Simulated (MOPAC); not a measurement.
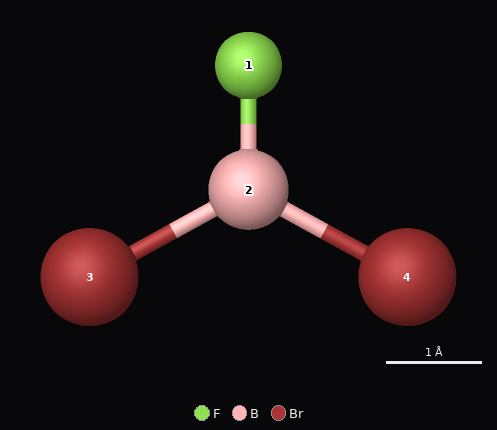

Figure 1. The input geometry (ball-and-stick view, seen on its broad side; atoms are numbered from 1 in the order of the input). Bond lengths as drawn: B–Br 1.91 Å and B–F 1.31 Å.

Run report: BBr$_{2}$F (charge +1), geometry relaxation

The run: geometry relaxation of BBr$_{2}$F, charge +1, multiplicity 2. Method and program: PM7, unrestricted, dispersion built in (MOPAC 23.2.5).

The geometry was optimised with PM7.

## The input (job.mop)
```
PM7 CYCLES=300 DISP GNORM=0.05 UHF DOUBLET CHARGE=1 AUX(PRECISION=9) THREADS=1
BBr2F charge 1

F      1.308344 +1     0.465568 +1     0.376876 +1
B      0.115509 +1     0.042049 +1     0.041937 +1
Br    -0.489996 +1    -1.636761 +1     0.723280 +1
Br    -0.955751 +1     1.125560 +1    -1.110298 +1
```

Hardware: 1 thread of Intel Xeon @ 2.90GHz (Ice Lake), 64 GiB of memory available, shared host.

Command:
```bash
mopac job.mop
```

## What the program printed
```
MOPAC v23.2.5
PM7 CALCULATION RESULTS

 *  PM7        - The PM7 Hamiltonian to be used
 *  DOUBLET    - SPIN STATE DEFINED AS A DOUBLET
 *  UHF        - UNRESTRICTED HARTREE-FOCK CALCULATION
 *
 *
 *
 *                 CHARGE ON SYSTEM = +1
 *
 *
 *
 *  THREADS=1  - MULTI-THREADING NOT USED
 *  CYCLES=    - DO A MAXIMUM OF 300 STEPS
 *  GNORM      - EXIT WHEN GRADIENT NORM DROPS BELOW 0.050
 *  AUX        - OUTPUT AUXILIARY INFORMATION
 *  DISP       - PRINT DISPERSION AND HYDROGEN BOND ENERGIES
PM7 CYCLES=300 DISP GNORM=0.05 UHF DOUBLET CHARGE=1 AUX(PRECISION=9) THREADS=1
 BBr2F charge 1

   ATOM   CHEMICAL          X               Y               Z
  NUMBER   SYMBOL      (ANGSTROMS)     (ANGSTROMS)     (ANGSTROMS)

     1       F          1.30834400  *   0.46556800  *   0.37687600  *
     2       B          0.11550900  *   0.04204900  *   0.04193700  *
     3      Br         -0.48999600  *  -1.63676100  *   0.72328000  *
     4      Br         -0.95575100  *   1.12556000  *  -1.11029800  *

          CARTESIAN COORDINATES

    NO.       ATOM           X           Y           Z

     1         F          1.3083      0.4656      0.3769
     2         B          0.1155      0.0420      0.0419
     3        Br         -0.4900     -1.6368      0.7233
     4        Br         -0.9558      1.1256     -1.1103

           Empirical Formula: F B Br2  =     4 atoms

      MOLECULAR POINT GROUP   :   C2v

 DOUBLET STATE CALCULATION

          UHF CALCULATION, NO. OF ALPHA ELECTRONS =   12
                           NO. OF BETA  ELECTRONS =   11

          Geometry optimization using EF

          DIAGONAL MATRIX USED AS START HESSIAN
```

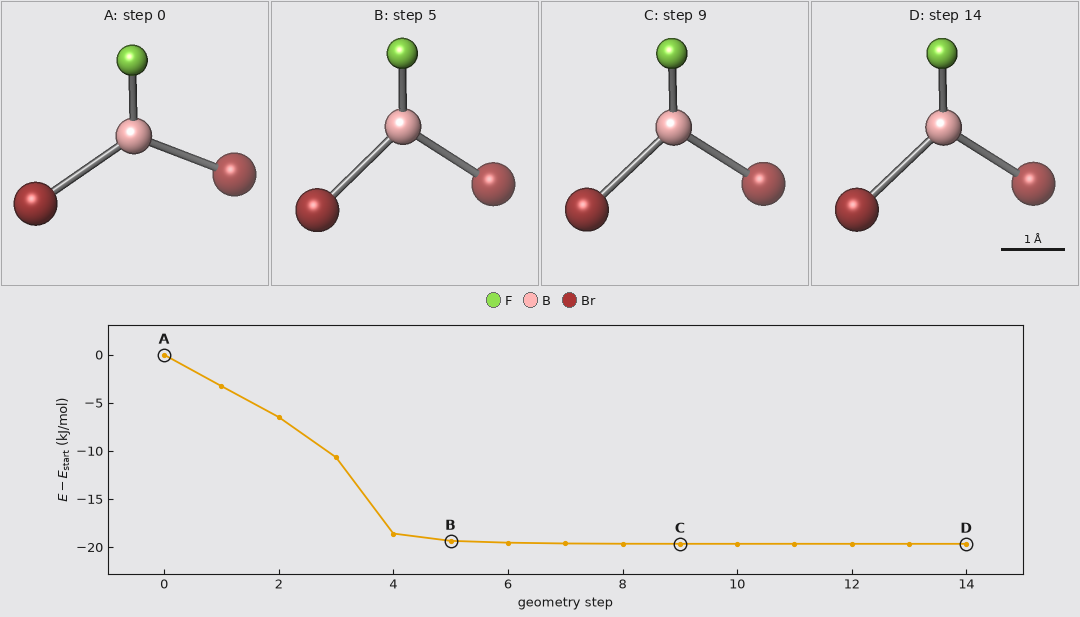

Figure 2. Frames of the relaxation (ball-and-stick view, seen at a tilt) above the curves, on which the letters mark them (steps are counted from 0).

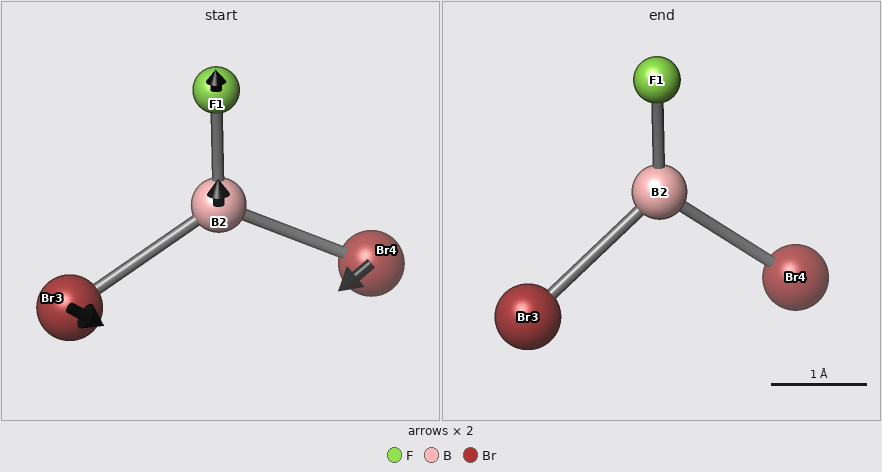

Figure 3. Before (left) and after (right) the relaxation, at one scale (ball-and-stick view, seen at a tilt). The black arrows give the displacements, magnified 2 times. After 14 geometry steps the energy has fallen by 19.7 kJ/mol. Largest force component: 0.89 eV/Å at the start, 0.0007 eV/Å at the end. The largest moves after the best rigid fit, 0.23 Å, are those of Br3 and Br4. Largest moves by element: Br 0.23 Å, B 0.15 Å, F 0.12 Å. Among the contacts that change: F1–B2 1.309 → 1.277 Å. Among the angles that change: Br3–B2–Br4 122.4° → 102.1°, F1–B2–Br3 118.8° → 128.9°. (Atoms are counted from 1 in the order of the input.)

```
 CYCLE:     1 TIME:   0.008 TIME LEFT:  2.00D  GRAD.:    34.799 HEAT:  117.5592
 CYCLE:     2 TIME:   0.004 TIME LEFT:  2.00D  GRAD.:    40.868 HEAT:  116.7807
 CYCLE:     3 TIME:   0.004 TIME LEFT:  2.00D  GRAD.:    28.432 HEAT:  116.0119
 CYCLE:     4 TIME:   0.004 TIME LEFT:  2.00D  GRAD.:    25.947 HEAT:  115.0123
 CYCLE:     5 TIME:   0.004 TIME LEFT:  2.00D  GRAD.:    18.417 HEAT:  113.1180
 CYCLE:     6 TIME:   0.004 TIME LEFT:  2.00D  GRAD.:     7.868 HEAT:  112.9363
 CYCLE:     7 TIME:   0.004 TIME LEFT:  2.00D  GRAD.:     2.652 HEAT:  112.8908
 CYCLE:     8 TIME:   0.004 TIME LEFT:  2.00D  GRAD.:     2.133 HEAT:  112.8713
 CYCLE:     9 TIME:   0.004 TIME LEFT:  2.00D  GRAD.:     1.124 HEAT:  112.8646
 CYCLE:    10 TIME:   0.004 TIME LEFT:  2.00D  GRAD.:     0.409 HEAT:  112.8631
 CYCLE:    11 TIME:   0.004 TIME LEFT:  2.00D  GRAD.:     0.297 HEAT:  112.8627
 CYCLE:    12 TIME:   0.004 TIME LEFT:  2.00D  GRAD.:     0.375 HEAT:  112.8632
 CYCLE:    13 TIME:   0.000 TIME LEFT:  2.00D  GRAD.:     0.085 HEAT:  112.8625
 CYCLE:    14 TIME:   0.004 TIME LEFT:  2.00D  GRAD.:     0.053 HEAT:  112.8624
 CYCLE:    15 TIME:   0.004 TIME LEFT:  2.00D  GRAD.:     0.030 HEAT:  112.8624

     GRADIENT =  0.02960 IS LESS THAN CUTOFF =  0.05000

 -------------------------------------------------------------------------------
 PM7 CYCLES=300 DISP GNORM=0.05 UHF DOUBLET CHARGE=1 AUX(PRECISION=9) THREADS=1
 BBr2F charge 1

     GEOMETRY OPTIMISED USING EIGENVECTOR FOLLOWING (EF).
     SCF FIELD WAS ACHIEVED

                              PM7 CALCULATION

          FINAL HEAT OF FORMATION =        112.86241 KCAL/MOL =     472.21634 KJ/MOL

          TOTAL ENERGY            =     -22144.19044 KCAL/MOL = ELECTRONIC ENERGY + CORE-CORE REPULSION
          ENERGY OF ATOMS         =      22257.16620 KCAL/MOL
                              SUM =        112.97576 KCAL/MOL
          DISPERSION ENERGY       =         -0.11335 KCAL/MOL
                              SUM =        112.86241 KCAL/MOL = FINAL HEAT OF FORMATION

          TOTAL ENERGY            =       -960.26298 EV
          ELECTRONIC ENERGY       =      -1986.45644 EV
          CORE-CORE REPULSION     =       1026.19346 EV
          COSMO AREA              =        113.02 SQUARE ANGSTROMS
          COSMO VOLUME            =        100.31 CUBIC ANGSTROMS

          GRADIENT NORM           =          0.02960          =       0.01480 PER ATOM
          IONIZATION POTENTIAL    =         15.810206 EV
          ALPHA SOMO LUMO (EV)    =        -16.096 -7.132
          BETA  SOMO LUMO (EV)    =        -15.810 -9.651
          NO. OF ALPHA ELECTRONS  =         12
          NO. OF BETA  ELECTRONS  =         11
          MOLECULAR WEIGHT        =        189.6164         POINT GROUP:  C2v

          MOLECULAR DIMENSIONS (Angstroms)

            Atom       Atom       Distance
           Br     4   Br     3     2.97131
            F     1   Br     4     2.47826
            B     2   Br     3     0.00010

          SCF CALCULATIONS        =         16

          WALL-CLOCK TIME         =      0.066 SECONDS
          COMPUTATION TIME        =      0.051 SECONDS

   ATOM   CHEMICAL          X               Y               Z
  NUMBER   SYMBOL      (ANGSTROMS)     (ANGSTROMS)     (ANGSTROMS)

     1       F          1.46232079  *   0.52188541  *   0.42190093  *
     2       B          0.29925408  *   0.10798414  *   0.09413415  *
     3      Br         -0.58712344  *  -1.50707236  *   0.59964695  *
     4      Br         -1.00128853  *   0.94415843  *  -1.02781850  *

                             CARTESIAN COORDINATES

   1    F        1.462320790     0.521885411     0.421900928
   2    B        0.299254077     0.107984139     0.094134155
   3   Br       -0.587123439    -1.507072356     0.599646955
   4   Br       -1.001288533     0.944158433    -1.027818502

           Empirical Formula: F B Br2  =     4 atoms

      MOLECULAR POINT GROUP   :   C2v

          ALPHA EIGENVALUES
 -46.81946 -31.32615 -30.27785 -22.98840 -22.09453 -21.71196 -20.48022 -17.48138
 -17.19847 -17.17643 -16.17602 -16.09566  -7.13240  -5.59393  -5.17598  -2.64211
 232.52704 232.91422 233.55392 237.68568 237.69027 240.12226 240.19052 240.76137
 242.17096 242.55430

           BETA EIGENVALUES
 -46.82196 -30.70407 -29.64332 -22.94461 -22.04467 -21.71197 -19.81876 -17.45818
 -17.18344 -16.14042 -15.81021  -9.65072  -7.13460  -5.50988  -5.04293  -2.62154
 234.72252 234.78890 236.01472 238.32367 238.33553 240.72390 240.77167 243.32097
 244.64863 244.75230

              NET ATOMIC CHARGES AND DIPOLE CONTRIBUTIONS

  ATOM NO.   TYPE          CHARGE      No. of ELECS.   s-Pop       p-Pop       d-Pop
    1          F          -0.210210        7.2102     1.93791     5.27230
    2          B           0.569869        2.4301     0.71508     1.71505
    3         Br           0.320290        6.6797     1.91689     4.75939     0.00343
    4         Br           0.320051        6.6799     1.91688     4.75964     0.00343
 DIPOLE           X         Y         Z       TOTAL
 POINT-CHG.    -0.670    -0.240    -0.188     0.736
 HYBRID         0.683     0.243     0.193     0.750
 SUM            0.012     0.003     0.005     0.014

          ATOMIC ORBITAL ELECTRON POPULATIONS

     Atom    s        px        py        pz      x^2-y^2     xz        z^2       yz        xy
    1  F   1.93791   1.55377   1.86887   1.84966
    2  B   0.71508   0.61304   0.61572   0.48629
    3 Br   1.91689   1.66898   1.38281   1.70760   0.00088   0.00023   0.00038   0.00099   0.00095
    4 Br   1.91688   1.62226   1.48127   1.65610   0.00072   0.00079   0.00041   0.00089   0.00062

                    (SZ)    =    0.500000
                    (S**2)  =    0.757039

          ATOMIC ORBITAL SPIN POPULATIONS

    Atom   Total    s     px     py     pz   x^2-y^2  xz     z^2    yz     xy
         Atomic
    1  F -0.0011 -0.000 -0.003  0.001  0.000
    2  B  0.0010 -0.003 -0.010  0.010  0.004
    3 Br  0.5003  0.002  0.127  0.182  0.189 -0.000 -0.000  0.000 -0.000 -0.000
    4 Br  0.4998  0.002  0.022  0.403  0.072 -0.000  0.000  0.000 -0.000  0.000

 *                    *
 * JOB ENDED NORMALLY *
 *                    *

 TOTAL JOB TIME:             0.07 SECONDS

 == MOPAC DONE ==
```

## Trajectory as extended XYZ (Å, eV, eV/Å), 15 frames, from step=0 to step=14
```
4
Properties=species:S:1:pos:R:3:forces:R:3 step=0 energy=5.09785
F     1.3083    0.4656    0.3769   -0.5499  -0.1958  -0.1547
B     0.1155    0.0420    0.0419    0.8854   0.3156   0.2494
Br   -0.4900   -1.6368    0.7233   -0.2607   0.4933  -0.4145
Br   -0.9558    1.1256   -1.1103   -0.0747  -0.6131   0.3197
4
Properties=species:S:1:pos:R:3:forces:R:3 step=1 energy=5.06409
F     1.2966    0.4581    0.3662    1.3388   0.4902   0.3998
B     0.1368    0.0575    0.0734   -0.5935  -0.1304  -0.3170
Br   -0.4959   -1.6073    0.7000   -0.4422   0.0174  -0.1911
Br   -0.9520    1.0940   -1.0934   -0.3032  -0.3772   0.1084
4
Properties=species:S:1:pos:R:3:forces:R:3 step=2 energy=5.03075
F     1.3167    0.4669    0.3754    0.4720   0.1777   0.1505
B     0.1398    0.0612    0.0584    0.6383   0.1004   0.2031
Br   -0.5066   -1.5844    0.6830   -0.4961  -0.2743  -0.0688
Br   -0.9521    1.0655   -1.0753   -0.6142  -0.0038  -0.2848
4
Properties=species:S:1:pos:R:3:forces:R:3 step=3 energy=4.98740
F     1.3512    0.4790    0.3828   -0.0226   0.0084   0.0357
B     0.1640    0.0706    0.0726    0.8654   0.2388   0.1884
Br   -0.5221   -1.5736    0.6683   -0.3974  -0.1812  -0.0666
Br   -0.9624    1.0454   -1.0695   -0.4454  -0.0661  -0.1575
4
Properties=species:S:1:pos:R:3:forces:R:3 step=4 energy=4.90526
F     1.4513    0.5141    0.4066   -0.4650  -0.1305  -0.0635
B     0.2589    0.1201    0.1059    0.5577  -0.0579   0.1415
Br   -0.5759   -1.5301    0.6149    0.0129   0.2181  -0.0798
Br   -0.9923    0.9665   -1.0400   -0.1055  -0.0297   0.0018
4
Properties=species:S:1:pos:R:3:forces:R:3 step=5 energy=4.89738
F     1.4740    0.5201    0.4139   -0.2423  -0.0546  -0.0060
B     0.2901    0.1232    0.1211    0.2152   0.0204  -0.0655
Br   -0.5892   -1.5061    0.5943    0.0132   0.0103   0.0394
Br   -1.0015    0.9385   -1.0285    0.0139   0.0239   0.0321
4
Properties=species:S:1:pos:R:3:forces:R:3 step=6 energy=4.89541
F     1.4655    0.5176    0.4155   -0.0477   0.0105   0.0238
B     0.2896    0.1197    0.1112    0.0688  -0.0464  -0.0463
Br   -0.5862   -1.5084    0.5982   -0.0034   0.0201   0.0138
Br   -1.0003    0.9432   -1.0295   -0.0177   0.0158   0.0087
4
Properties=species:S:1:pos:R:3:forces:R:3 step=7 energy=4.89457
F     1.4625    0.5175    0.4195    0.0440   0.0371   0.0252
B     0.2941    0.1150    0.1014   -0.0185  -0.0545  -0.0267
Br   -0.5857   -1.5073    0.5992   -0.0095   0.0041   0.0052
Br   -1.0010    0.9440   -1.0289   -0.0159   0.0134  -0.0037
4
Properties=species:S:1:pos:R:3:forces:R:3 step=8 energy=4.89427
F     1.4617    0.5184    0.4224    0.0276   0.0250   0.0063
B     0.2972    0.1106    0.0950   -0.0145  -0.0239  -0.0045
Br   -0.5857   -1.5069    0.6000   -0.0105  -0.0041  -0.0006
Br   -1.0017    0.9447   -1.0287   -0.0027   0.0030  -0.0012
4
Properties=species:S:1:pos:R:3:forces:R:3 step=9 energy=4.89421
F     1.4627    0.5204    0.4235   -0.0081   0.0051  -0.0082
B     0.2997    0.1084    0.0927    0.0028  -0.0005   0.0073
Br   -0.5867   -1.5065    0.5997   -0.0027  -0.0026  -0.0019
Br   -1.0021    0.9442   -1.0281    0.0080  -0.0020   0.0029
4
Properties=species:S:1:pos:R:3:forces:R:3 step=10 energy=4.89419
F     1.4627    0.5207    0.4228   -0.0055   0.0032  -0.0066
B     0.2993    0.1085    0.0936    0.0027   0.0007   0.0049
Br   -0.5868   -1.5067    0.5996   -0.0026  -0.0030  -0.0004
Br   -1.0018    0.9441   -1.0280    0.0054  -0.0009   0.0021
4
Properties=species:S:1:pos:R:3:forces:R:3 step=11 energy=4.89421
F     1.4624    0.5219    0.4203    0.0022   0.0005   0.0076
B     0.2977    0.1092    0.0972    0.0020  -0.0027  -0.0125
Br   -0.5871   -1.5076    0.5995   -0.0002   0.0023   0.0027
Br   -1.0008    0.9442   -1.0280   -0.0040  -0.0002   0.0022
4
Properties=species:S:1:pos:R:3:forces:R:3 step=12 energy=4.89418
F     1.4625    0.5216    0.4218   -0.0022   0.0009   0.0000
B     0.2989    0.1085    0.0947    0.0019  -0.0014  -0.0012
Br   -0.5871   -1.5071    0.5996   -0.0001   0.0005   0.0004
Br   -1.0013    0.9441   -1.0279    0.0004   0.0000   0.0008
4
Properties=species:S:1:pos:R:3:forces:R:3 step=13 energy=4.89418
F     1.4624    0.5217    0.4219   -0.0016   0.0005  -0.0004
B     0.2991    0.1081    0.0943    0.0012   0.0001  -0.0002
Br   -0.5871   -1.5071    0.5996   -0.0002  -0.0003   0.0002
Br   -1.0013    0.9442   -1.0279    0.0006  -0.0003   0.0004
4
Properties=species:S:1:pos:R:3:forces:R:3 step=14 energy=4.89418
F     1.4623    0.5219    0.4219   -0.0001  -0.0002  -0.0005
B     0.2993    0.1080    0.0941   -0.0003   0.0007   0.0007
Br   -0.5871   -1.5071    0.5996    0.0002  -0.0002  -0.0001
Br   -1.0013    0.9442   -1.0278    0.0002  -0.0003  -0.0001
```

## Summary

| quantity | value |
| --- | --- |
| outcome | converged |
| total energy | −35.289014 hartree |
| dispersion energy | −0.000181 hartree |
| heat of formation | 112.86 kcal/mol |
| basis functions | 26 |
| largest force | 0.001 eV/Å |
| ⟨S²⟩ | 0.757 |
| peak memory | 0.087 GiB |

## Notes

MOPAC's energies along a path are heats of formation.
